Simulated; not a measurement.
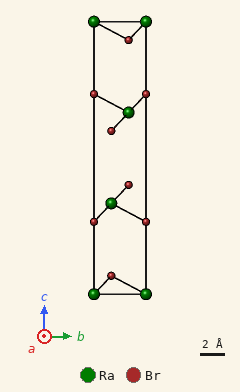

This is the input geometry for a relaxation of solid RaBr$_{2}$ (built on the CdCl2 type). A ball-and-stick model of the conventional cell (3 times the calculation's cell), seen along the a axis. Lengths and directions refer to the drawn axes.

Case: volume 59.551 Å^3/atom.

These are results of an electronic-structure code, DFT PBE, scalar-relativistic, plane waves, PAW, not measurements.

Input file:
```yaml
crystal:
  lattice:
    - [2.5745697316, 1.4864285276, 7.7805385005]
    - [-2.5745697316, 1.4864285276, 7.7805385005]
    - [0.0, -2.9728570552, 7.7805385005]
  atoms:
    - { symbol: Ra, position: [0.0, 0.0, 0.0] }
    - { symbol: Br, position: [0.26567182, 0.26567182, 0.26567182] }
    - { symbol: Br, position: [0.73432818, 0.73432818, 0.73432818] }
basis:
  ecutwfc: 600
  ecutrho_ratio: 5
kpoints:
  mp_grid: { grid: [6, 6, 6] }
hamiltonian:
  xc: pbe
scf:
  occupations: { method: gaussian, width: 0.05 }
output:
  forces: true
  stress: true
  eigenvalues: true
relax:
  f_tol: 0.04
  max_steps: 40
  cell: { stress_tol: 0.4, fix: [volume] }
```

> Where does the relaxation end?

The largest moves relative to the cell, 0.040 Å, are those of Br2 and Br3. Br3 goes along −c. Ra stays in place. The drawn cell changes at constant volume: a = b 5.149 → 5.151 Å (0.0 %), c 23.342 → 23.322 Å (−0.1 %). Among the contacts that change: Ra1–Br2 3.366 → 3.348 Å. The space group stays R-3m (No. 166). Over 1 accepted move (2 points after the start) the energy falls by 1.6 meV per atom. The largest force component goes from 0.1 to 0.02 eV/Å. The pressure goes from −0.38 to −0.15 GPa. At 1 point the geometry stayed and the basis and grid were re-selected for the new cell (energy shift of less than 0.05 meV per atom at most each time).

Step by step:

| step | E − E(0), meV/atom | largest force component, eV/Å | pressure, GPa | note |
| --- | --- | --- | --- | --- |
| 0 | 0.00 | 0.0997 | -0.38 |  |
| 1 | -1.60 | 0.0198 | -0.15 |  |
| 2 | -1.60 | 0.0199 | -0.15 | same geometry, new basis |

Final geometry:

```
Ra Br
1.0
     2.57563    1.48704    7.77416
    -2.57563    1.48704    7.77416
     0.00000   -2.97408    7.77416
Ra Br
1 2
Direct
  0.00000 0.00000 0.00000
  0.26739 0.26739 0.26739
  0.73261 0.73261 0.73261
```

Timing: the PBE fixed-volume relaxation behind this (3 atoms in its input) took 61 s on 2 threads (processor not recorded). The program was a development build.
